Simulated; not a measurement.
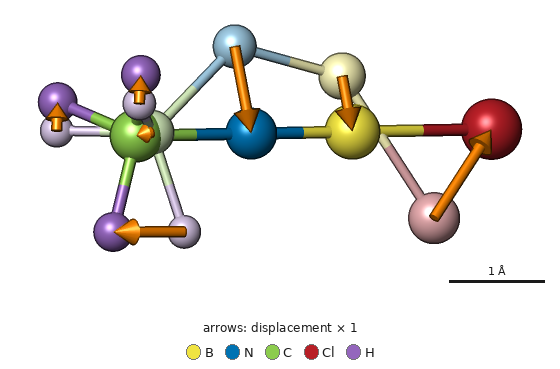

A relaxation of CH$_{3}$BClN. The starting structure is drawn faded, the final one solid; orange arrows show the displacements, at their true length. The two geometries are superimposed by the best rigid fit.

A ball-and-stick model, seen at a tilt.

It is one of the separated products of a reaction.

Computed with an electronic-structure code, RKS PBE0-D4/def2-TZVP. (force threshold 0.005 eV/Å; at most 200 steps)

> Describe the change and its energy.

The Cl atom moves most after the best rigid fit: 1.23 Å. By element the largest moves are Cl 1.23 Å, N 0.94 Å, H 0.87 Å, B 0.60 Å, C 0.20 Å. Some distances before and after: B–Cl 1.803 → 1.696 Å, B–N 1.316 → 1.234 Å, C–N 1.430 → 1.401 Å. Among the angles between lasting bonds that change: B–N–C 126.1° → 180.0°, N–B–Cl 136.7° → 180.0°, N–C–H 114.4° → 111.2°. After 9 geometry steps the energy has fallen by 161.3 kJ/mol. Largest force component: 3.9 eV/Å at the start, 0.0046 eV/Å at the end.

The PBE0-D4/def2-TZVP relaxation behind this (7 atoms in its input) took 32 s on 4 threads of Intel Xeon at 2.5 GHz. Launch command: `dft run in.yaml --threads 4 --pin off --events-out ev --progress --plain --max-ram 9574MiB`. The host was shared, and the program was a development build.
